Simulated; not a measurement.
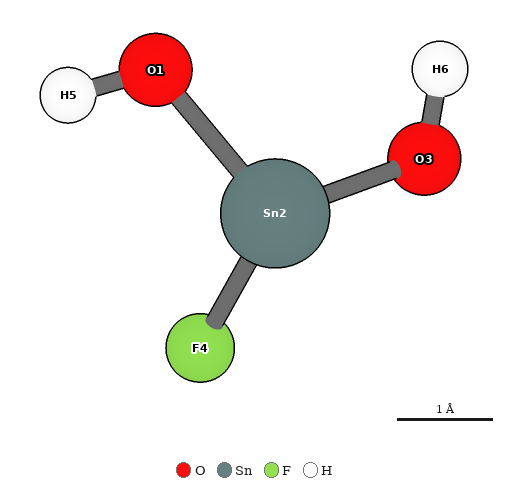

*The structure as given in the input (ball-and-stick view, seen at a tilt; atoms are numbered from 1 in the order of the input). Sticks mark near contacts.*

Bond lengths as drawn: F–Sn 1.93 Å, H–O 0.96 Å and O–Sn 1.96 to 1.97 Å.

**Run report: SnH2O2F, single-point calculation**

The run: single-point calculation of SnH2O2F, multiplicity 2, SMILES [OH][Sn]([OH])[F]. Method and program: UKS LC-wPBE/LANL2DZ.

The geometry comes from this level: PBE0-D4/def2-TZVP.

**The input**
```yaml
crystal:
  periodic: [false, false, false]
  atoms:
    - {symbol: O, position_ang: [-0.564866, 1.306949, -0.485438]}
    - {symbol: Sn, position_ang: [-0.507683, -0.463368, 0.372846]}
    - {symbol: O, position_ang: [1.337767, -0.679870, 0.999347]}
    - {symbol: F, position_ang: [-0.716153, -1.757087, -1.038539]}
    - {symbol: H, position_ang: [-1.224547, 1.372521, -1.183340]}
    - {symbol: H, position_ang: [1.717683, 0.156854, 1.288923]}
basis:
  gaussian: {orbitals: LANL2DZ}
magnetization: {spin_polarized: true, initial_magnetization: 1}
hamiltonian: {xc: {name: LC-wPBE}}
output: {forces: true}
```

Run on 4 threads of Arm Neoverse V2, 23 GiB of memory available, shared host.

Launched with:
```bash
dft run in.yaml --threads 4 --pin off --events-out ev --progress --plain --max-ram 10444MiB
```

**Log**
```
Error: [file] can't be read: No such file or directory (os error 2)
```

**What the run reported**

```json
{"quantity": "outcome", "value": "refused by the program"}
```

**What went wrong**

The input was spoiled on purpose: basis. The program refused the input: “[file] can't be read: No such file or directory (os error 2)”

The run behind this (6 atoms in its input) lasted 0.05 s of wall time on 4 threads of Arm Neoverse V2. The machine was shared, so the time is rough. The program was a development build.
